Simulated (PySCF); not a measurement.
# C₈H₈N+: runs on many settings, part 2 of 2

PySCF 2.14.0. Atoms count from 0.

### Step 4. Spin-spin couplings: OLYP/pcseg-1

The job: settings as JSON, then the geometry in Å.

```
{"job": {"kind": "j", "xc": "OLYP", "basis": "pcseg-1"}, "charge": 1, "multiplicity": 1}
C      2.960628     0.702807     0.496256
C      1.933334    -0.207655     0.056480
C      1.552081    -1.378173    -0.530117
C      0.554632    -0.506535    -0.076187
N     -0.698289    -0.217641     0.092184
C     -1.206365     0.947548     0.690036
C     -2.549428     0.870683     0.677817
C     -2.917993    -0.376275     0.054518
C     -1.787564    -1.018080    -0.291569
H      3.909683     0.187159     0.633669
H      2.667109     1.218762     1.410067
H      3.104082     1.466960    -0.273570
H      1.803154    -2.301616    -0.998529
H     -0.544755     1.706464     1.054969
H     -3.238274     1.597935     1.058260
H     -3.921963    -0.717889    -0.099852
H     -1.627070    -1.962424    -0.771066
```

With the program's defaults for keys left out, this is: OLYP/pcseg-1 indirect spin-spin coupling, non-relativistic, gas phase.

The program printed:

```text
coarse grid: 14712 points
cycle   1  E = -363.7546783922  dE =  1.793e+00  |g| = 5.517e-01  |ddm| = 4.587e+00
cycle   2  E = -363.2576394310  dE =  4.970e-01  |g| = 1.391e+00  |ddm| = 2.280e+00
cycle   3  E = -363.8266172592  dE = -5.690e-01  |g| = 2.303e-01  |ddm| = 1.808e+00
cycle   4  E = -363.8395261344  dE = -1.291e-02  |g| = 8.730e-02  |ddm| = 3.208e-01
cycle   5  E = -363.8411311576  dE = -1.605e-03  |g| = 3.838e-02  |ddm| = 1.006e-01
cycle   6  E = -363.8414688315  dE = -3.377e-04  |g| = 8.169e-03  |ddm| = 4.445e-02
cycle   7  E = -363.8414846125  dE = -1.578e-05  |g| = 2.776e-03  |ddm| = 1.213e-02
cycle   8  E = -363.8414865553  dE = -1.943e-06  |g| = 7.541e-04  |ddm| = 3.669e-03
final grid: 143632 points
cycle   9  E = -363.8764927311  dE = -6.239e-05  |g| = 8.923e-03  |ddm| = 6.344e-02
cycle  10  E = -363.8764782465  dE =  1.448e-05  |g| = 1.186e-02  |ddm| = 2.176e-02
cycle  11  E = -363.8765127128  dE = -3.447e-05  |g| = 3.172e-03  |ddm| = 1.264e-02
cycle  12  E = -363.8765153340  dE = -2.621e-06  |g| = 5.127e-04  |ddm| = 3.915e-03
cycle  13  E = -363.8765153934  dE = -5.940e-08  |g| = 2.230e-04  |ddm| = 6.914e-04
cycle  14  E = -363.8765154061  dE = -1.265e-08  |g| = 4.655e-05  |ddm| = 2.586e-04
cycle  15  E = -363.8765154065  dE = -4.027e-10  |g| = 2.516e-05  |ddm| = 7.492e-05
converged SCF energy = -363.8765154065

Indirect spin-spin couplings (Hz)
  i      j    bonds     total        FC       PSO       DSO        SD
  0 C    9 H    1    145.318   144.064     0.666     0.588         -
  0 C   10 H    1    143.713   142.401     0.703     0.609         -
  0 C   11 H    1    135.947   134.514     0.817     0.616         -
  0 C   12 H    3     -0.217     0.035     0.122    -0.374         -
  1 C    9 H    2     -3.949    -3.466    -0.357    -0.126         -
  1 C   10 H    2     -5.622    -5.221    -0.291    -0.110         -
  1 C   11 H    2     -5.619    -5.567     0.012    -0.064         -
  1 C   12 H    2     -0.638     0.203    -0.091    -0.751         -
  1 C   14 H    5     -0.205    -0.091     0.108    -0.222         -
  1 C   15 H    5      0.521     0.613     0.181    -0.273         -
  1 C   16 H    4     -0.391    -0.249     0.102    -0.244         -
  2 C    9 H    3      4.552     4.872    -0.147    -0.173         -
  2 C   10 H    3      7.692     7.992     0.168    -0.468         -
  2 C   11 H    3      5.133     5.251     0.220    -0.338         -
  2 C   12 H    1    225.024   225.902    -1.613     0.735         -
  2 C   13 H    4     -0.445    -0.289     0.131    -0.288         -
  2 C   14 H    5      0.477     0.571     0.201    -0.296         -
  2 C   15 H    5     -0.290    -0.172     0.118    -0.237         -
  3 C    9 H    3      9.166     9.437     0.107    -0.378         -
  3 C   10 H    3      4.099     4.225    -0.072    -0.053         -
  3 C   11 H    3      0.238     0.287     0.117    -0.166         -
  3 C   12 H    2     -1.550    -1.093     0.148    -0.605         -
  3 C   13 H    3      1.016     1.133    -0.207     0.090         -
  3 C   14 H    4      0.833     0.950     0.262    -0.379         -
  3 C   15 H    4      0.799     0.918     0.261    -0.380         -
  3 C   16 H    3      1.134     1.265    -0.212     0.081         -
  4 N    9 H    4     -0.232    -0.294    -0.042     0.104         -
  4 N   10 H    4     -0.388    -0.431     0.041     0.002         -
  4 N   12 H    3      0.797     0.554     0.123     0.119         -
  4 N   13 H    2     -4.177    -4.469     0.224     0.068         -
  4 N   14 H    3     -5.962    -6.064    -0.100     0.203         -
  4 N   15 H    3     -6.013    -6.117    -0.100     0.203         -
  4 N   16 H    2     -4.074    -4.369     0.224     0.071         -
  5 C   11 H    5     -0.264    -0.252    -0.021     0.009         -
  5 C   12 H    4      0.550     0.676     0.204    -0.330         -
  5 C   13 H    1    183.725   182.990    -0.299     1.034         -
  5 C   14 H    2      6.986     8.354    -0.917    -0.451         -
  5 C   15 H    3      5.628     5.923     0.286    -0.580         -
  5 C   16 H    3      2.622     3.002     0.223    -0.603         -
  6 C   11 H    6      0.275     0.310     0.093    -0.128         -
  6 C   13 H    2      2.934     4.263    -0.811    -0.517         -
  6 C   14 H    1    173.503   173.004    -0.354     0.853         -
  6 C   15 H    2      1.887     2.618    -0.361    -0.371         -
  6 C   16 H    3      6.834     7.172     0.250    -0.588         -
  7 C   12 H    5     -0.308    -0.242     0.148    -0.214         -
  7 C   13 H    3      6.802     7.141     0.245    -0.584         -
  7 C   14 H    2      1.781     2.514    -0.364    -0.369         -
  7 C   15 H    1    173.822   173.329    -0.358     0.851         -
  7 C   16 H    2      2.988     4.307    -0.794    -0.525         -
  8 C    9 H    5      0.342     0.434     0.122    -0.214         -
  8 C   12 H    4      0.825     0.866     0.008    -0.049         -
  8 C   13 H    3      2.588     2.967     0.221    -0.600         -
  8 C   14 H    3      5.557     5.854     0.285    -0.582         -
  8 C   15 H    2      6.992     8.364    -0.920    -0.452         -
  8 C   16 H    1    185.013   184.317    -0.322     1.018         -
  9 H   10 H    2     -9.397    -8.712     2.270    -2.955         -
  9 H   11 H    2    -15.985   -15.440     2.164    -2.709         -
  9 H   12 H    4      0.682     0.929     0.398    -0.645         -
  9 H   14 H    7     -0.269    -0.023     0.487    -0.733         -
  9 H   15 H    7     -0.195     0.071     0.499    -0.765         -
  9 H   16 H    6     -0.289    -0.049     0.472    -0.712         -
 10 H   11 H    2    -17.643   -17.160     2.122    -2.605         -
 10 H   12 H    4     -1.001    -0.365     1.088    -1.723         -
 10 H   13 H    6      0.606     0.137    -1.007     1.475         -
 10 H   14 H    7     -0.182    -0.067     0.189    -0.304         -
 10 H   15 H    7     -0.213     0.032     0.428    -0.673         -
 10 H   16 H    6     -0.296    -0.030     0.516    -0.782         -
 11 H   12 H    4     -2.654    -2.197     0.857    -1.314         -
 11 H   13 H    6      0.239     0.081    -0.332     0.490         -
 11 H   14 H    7     -0.352    -0.180     0.315    -0.487         -
 11 H   15 H    7     -0.277    -0.027     0.445    -0.694         -
 11 H   16 H    6     -0.298    -0.049     0.466    -0.715         -
 12 H   13 H    5     -0.433     0.031     0.801    -1.265         -
 12 H   14 H    6     -0.351     0.010     0.668    -1.028         -
 12 H   16 H    5      0.227     0.029    -0.357     0.554         -
 13 H   14 H    3      2.696     3.204     0.638    -1.146         -
 13 H   16 H    4      0.986     1.769     1.488    -2.271         -
 14 H   15 H    3      2.471     2.773     0.624    -0.927         -
 15 H   16 H    3      2.720     3.231     0.655    -1.166         -
```

Wall time 29 s (1 thread of Arm Neoverse V1, shared host); peak memory 0.6 GiB.

This basis has no tight s functions, so the Fermi-contact terms are rough.

A choice of the couplings up to four bonds, sorted by the number of bonds, with means over like pairs; isotopes 13C, 1H, 15N:

```csv
pair,bonds,J (Hz),Fermi contact (Hz),dihedral (°)
C2–H12,1,225.0,225.9,–
C5–H13,1,184.4,183.7,–
C6–H14,1,173.7,173.2,–
C0–H9,1,141.7,140.3,–
H9–H10,2,-14.3,-13.8,–
C5–H14,2,7.0,8.4,–
C1–H9,2,-5.1,-4.8,–
N4–H13,2,-4.1,-4.4,–
C6–H13,2,3.0,4.3,–
C6–H15,2,1.8,2.6,–
C3–H12,2,-1.6,-1.1,–
C6–H16,3,6.8,7.2,180
N4–H14,3,-6.0,-6.1,-180
C2–H9,3,5.8,6.0,–
C5–H15,3,5.6,5.9,-180
C3–H9,3,4.5,4.6,–
H13–H14,3,2.7,3.2,0
C5–H16,3,2.6,3.0,-180
H14–H15,3,2.5,2.8,0
C3–H13,3,1.1,1.2,0
```

The spin-dipole term was not solved, so all couplings lack that part.

The response was solved for the nuclei of H alone, so couplings that need other nuclei can be missing.

Quadrupole couplings from the field gradients of the same density:

```csv
atom,isotope,eQq/h (MHz),η
N4,14N,-2.778,0.53
```

Joined with the shifts from before (PBE0/pcSseg-1, unscaled), the couplings predict the line list below for 400 MHz.

1H NMR δ 8.79 (q, J = 1.0 Hz, 1H), 7.59 (d, J = 2.7 Hz, 2H), 7.36 (d, J = 2.7 Hz, 2H), 3.41 (d, J = 1.0 Hz, 3H). The letters are first-order; like nuclei with unlike couplings give more lines.

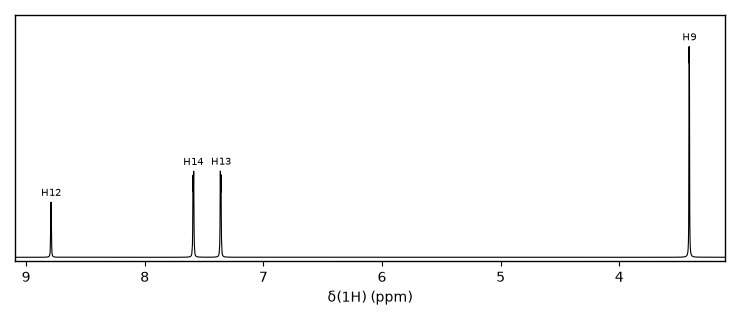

Simulated proton spectrum at 400 MHz, by exact diagonalisation of each spin system; lines 1.2 Hz wide, exchangeable protons uncoupled.

### Step 5. TDDFT and polarisability: BHandHLYP/cc-pVDZ

Same as in step 4 but for these lines:

```diff
@@ -1,2 +1,2 @@
-{"job": {"kind": "j", "xc": "OLYP", "basis": "pcseg-1"}, "charge": 1, "multiplicity": 1}
+{"job": {"kind": "uv", "xc": "BHandHLYP", "basis": "cc-pVDZ", "nstates": 6, "ntriplets": 0, "tda": false}, "charge": 1, "multiplicity": 1}
 C      2.960628     0.702807     0.496256
```

Level: TDDFT BHandHLYP/cc-pVDZ, vertical, gas phase, core orbitals frozen in the response.

The program printed:

```text
coarse grid: 14712 points
cycle   1  E = -363.7719810971  dE =  2.685e+00  |g| = 4.952e-01  |ddm| = 7.944e+00
cycle   2  E = -363.7669875885  dE =  4.994e-03  |g| = 5.679e-01  |ddm| = 1.687e+00
cycle   3  E = -363.8502745084  dE = -8.329e-02  |g| = 8.394e-02  |ddm| = 8.872e-01
cycle   4  E = -363.8518042932  dE = -1.530e-03  |g| = 4.373e-02  |ddm| = 2.012e-01
cycle   5  E = -363.8523057856  dE = -5.015e-04  |g| = 6.580e-03  |ddm| = 7.483e-02
cycle   6  E = -363.8523164168  dE = -1.063e-05  |g| = 2.921e-03  |ddm| = 1.323e-02
cycle   7  E = -363.8523185919  dE = -2.175e-06  |g| = 6.786e-04  |ddm| = 4.768e-03
final grid: 143632 points
cycle   8  E = -363.8728316392  dE = -1.479e-05  |g| = 2.832e-03  |ddm| = 3.147e-02
cycle   9  E = -363.8728326501  dE = -1.011e-06  |g| = 2.238e-03  |ddm| = 9.618e-03
cycle  10  E = -363.8728338672  dE = -1.217e-06  |g| = 4.526e-04  |ddm| = 3.995e-03
cycle  11  E = -363.8728339137  dE = -4.655e-08  |g| = 1.405e-04  |ddm| = 7.927e-04
cycle  12  E = -363.8728339182  dE = -4.475e-09  |g| = 4.961e-05  |ddm| = 2.397e-04
cycle  13  E = -363.8728339188  dE = -6.351e-10  |g| = 1.119e-05  |ddm| = 8.857e-05
converged SCF energy = -363.8728339188

Static polarisability (au): isotropic 83.446, principal 38.866 83.286 128.187

Singlet excitations
state   eV       nm        f      main configurations
  1   4.5781    270.8   0.01857   H->L 0.70, H->L+1 0.29
  2   5.3331    232.5   0.00075   H->L+1 0.70, H->L 0.29
  3   6.1469    201.7   0.59984   H-1->L 0.72, H-1->L+1 0.21
  4   6.3845    194.2   0.07710   H-1->L+1 0.75, H-1->L 0.23
  5   7.4910    165.5   0.00074   H-2->L+1 0.69, H-2->L 0.15
  6   7.5936    163.3   0.00004   H-2->L 0.67, H-2->L+1 0.10
```

Wall time 25 s (1 thread of Arm Neoverse V1, shared host); peak memory 0.8 GiB.

This run: HOMO -11.74 eV, LUMO -4.72 eV; lowest singlet 4.58 eV.

### Step 6. Shielding tensors: OPBE/pcSseg-1

Same as in step 5 but for these lines:

```diff
@@ -1,2 +1,2 @@
-{"job": {"kind": "uv", "xc": "BHandHLYP", "basis": "cc-pVDZ", "nstates": 6, "ntriplets": 0, "tda": false}, "charge": 1, "multiplicity": 1}
+{"job": {"kind": "nmr", "xc": "OPBE", "basis": "pcSseg-1", "pop": true, "gauge": [10, 10, 10], "scf": {"max_cycle": 91}}, "charge": 1, "multiplicity": 1}
 C      2.960628     0.702807     0.496256
```

With the program's defaults for keys left out, this is: common gauge origin OPBE/pcSseg-1 NMR shielding, non-relativistic, gas phase.

The program printed:

```text
final grid: 143632 points
cycle   1  E = -363.8003534023  dE =  1.788e+00  |g| = 5.623e-01  |ddm| = 4.025e+00
cycle   2  E = -363.3097335890  dE =  4.906e-01  |g| = 1.387e+00  |ddm| = 1.996e+00
cycle   3  E = -363.8719024157  dE = -5.622e-01  |g| = 2.398e-01  |ddm| = 1.577e+00
cycle   4  E = -363.8860976406  dE = -1.420e-02  |g| = 8.544e-02  |ddm| = 2.885e-01
cycle   5  E = -363.8875961411  dE = -1.499e-03  |g| = 3.853e-02  |ddm| = 8.307e-02
cycle   6  E = -363.8879325105  dE = -3.364e-04  |g| = 8.017e-03  |ddm| = 3.999e-02
cycle   7  E = -363.8879475080  dE = -1.500e-05  |g| = 2.690e-03  |ddm| = 1.077e-02
cycle   8  E = -363.8879492903  dE = -1.782e-06  |g| = 7.932e-04  |ddm| = 3.227e-03
cycle   9  E = -363.8879494281  dE = -1.378e-07  |g| = 3.329e-04  |ddm| = 9.064e-04
cycle  10  E = -363.8879494544  dE = -2.628e-08  |g| = 1.004e-04  |ddm| = 3.575e-04
cycle  11  E = -363.8879494560  dE = -1.631e-09  |g| = 6.401e-05  |ddm| = 1.368e-04
cycle  12  E = -363.8879494572  dE = -1.150e-09  |g| = 8.886e-06  |ddm| = 6.790e-05
cycle  13  E = -363.8879494572  dE = -1.694e-11  |g| = 2.604e-06  |ddm| = 9.034e-06
converged SCF energy = -363.8879494572

GIAO shielding tensors (ppm)
atom      isotropic    diamagn.    paramagn.     s11        s22        s33       span
  0 C      328.527    1031.690    -703.163    183.116    375.000    427.466    244.350
  1 C      150.051     943.676    -793.624    -38.741    158.904    329.991    368.732
  2 C      -45.184    -207.224     162.039   -330.479     41.421    153.505    483.984
  3 C       77.876     485.272    -407.396    -59.625     86.365    206.887    266.513
  4 N      113.162     562.266    -449.104     50.158     74.332    214.996    164.838
  5 C      285.818    1278.180    -992.362     26.650    373.008    457.797    431.147
  6 C       77.862     412.851    -334.988   -219.965    171.877    281.675    501.640
  7 C     -125.961    -514.162     388.201   -346.063    -88.612     56.791    402.854
  8 C     -119.892    -542.256     422.364   -302.561   -114.632     57.517    360.079
  9 H      135.057     607.240    -472.183    -47.633    161.592    291.212    338.846
 10 H      224.607    1179.629    -955.022     43.061    287.370    343.391    300.330
 11 H      127.312     501.509    -374.198    -45.832    188.984    238.783    284.615
 12 H     -121.225    -868.091     746.866   -315.325   -172.168    123.819    439.145
 13 H      275.582    1537.950   -1262.368     31.966    326.925    467.855    435.889
 14 H       44.810     187.562    -142.752   -189.712     36.862    287.281    476.993
 15 H     -211.244   -1370.792    1159.548   -431.929   -271.295     69.491    501.420
 16 H     -190.961   -1260.176    1069.215   -422.574   -238.787     88.479    511.052
```

Run time: 34 s. Hardware: 1 thread of Arm Neoverse V1, shared host; peak memory 0.79 GiB.

The run ended normally, but its values are not to be used for the molecule: a common gauge origin replaces GIAOs, so the shieldings depend on where the origin lies. Its shieldings differ from those of step 2 (PBE0/pcSseg-1) by up to 251 ppm (H13).

### Step 7. Side by side: electronic excitations

Excitations and ground-state properties, with basis size and wall time:

```csv
run,lowest singlet (eV),brightest (eV),f,gap (eV),α (Å³),functions,time
PBE0/def2-SVPD,3.95,5.72,0.500,4.94,13.71,244,46 s
BHandHLYP/cc-pVDZ,4.58,6.15,0.600,7.02,12.37,166,25 s
```

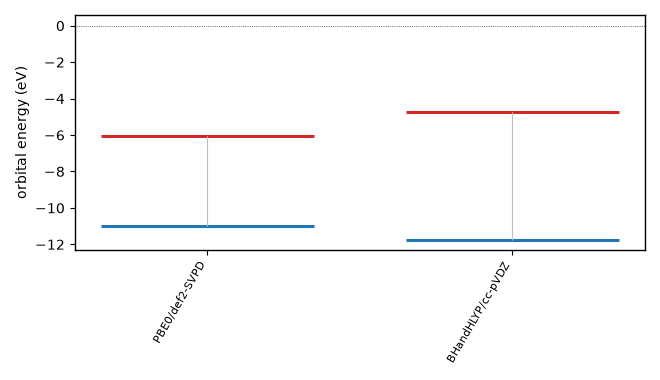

HOMO (blue) and LUMO (red) run by run.

### Step 8. Results

What follows sums up all 2 parts.

| quantity | value |
| --- | --- |
| 13C shifts against TMS (PBE0/pcSseg-1, means over atoms taken as alike) | 166.1, 155.7, 146.3, 135.0, 130.3, 13.1 ppm |
| 1H shifts against TMS (PBE0/pcSseg-1, means over atoms taken as alike) | 8.79, 7.59, 7.36, 3.41 ppm |
| 15N shifts against NH3 (PBE0/pcSseg-1) | 196.3 ppm |
| lowest singlet (PBE0/def2-SVPD) | 3.95 eV (314 nm), f = 0.006 |
| brightest single state of those computed | state 4, 5.72 eV, f = 0.500 |
| lowest triplet | 2.96 eV |
| largest coupling of the table (OLYP/pcseg-1) | 1J(C,H) C2–H12, 225.0 Hz |
| range of the lowest singlet | 3.95 to 4.58 eV |
| property runs in this session | 5, of which 0 failed and 1 gave unsound results |

What this shows: Single values in the summary come from the first run of each kind that ended normally (PBE0/pcSseg-1; PBE0/def2-SVPD; OLYP/pcseg-1), which need not be the best level. At PBE0/pcSseg-1: The widest tensor belongs to C1: span 309 ppm, with a paramagnetic part of -242 ppm. NICS(1)zz of -17 ppm above the planar ring from N4 marks a diatropic (aromatic) ring current. The first singlet state (HOMO→LUMO 0.84, HOMO→LUMO+1 0.15) lies at 3.95 eV and is weak; of the 6 states computed, the strongest absorption comes from state 4 at 5.72 eV. The lowest triplet lies 0.99 eV below the lowest singlet (triplets in Tamm-Dancoff, singlets in full TDDFT). In the run at OLYP/pcseg-1, the largest coupling of the table is C2–H12, 225.0 Hz, of which the Fermi-contact term gives 225.9 Hz. Couplings across rotatable bonds belong to this one conformer; where others are populated, the observed values are averages. The lowest singlet runs from 3.95 eV (PBE0/def2-SVPD) to 4.58 eV (BHandHLYP/cc-pVDZ), while the orbital gap spans 4.94 to 7.02 eV. The lowest state need not be the same one in every run. Couplings from bases without tight functions are rough.
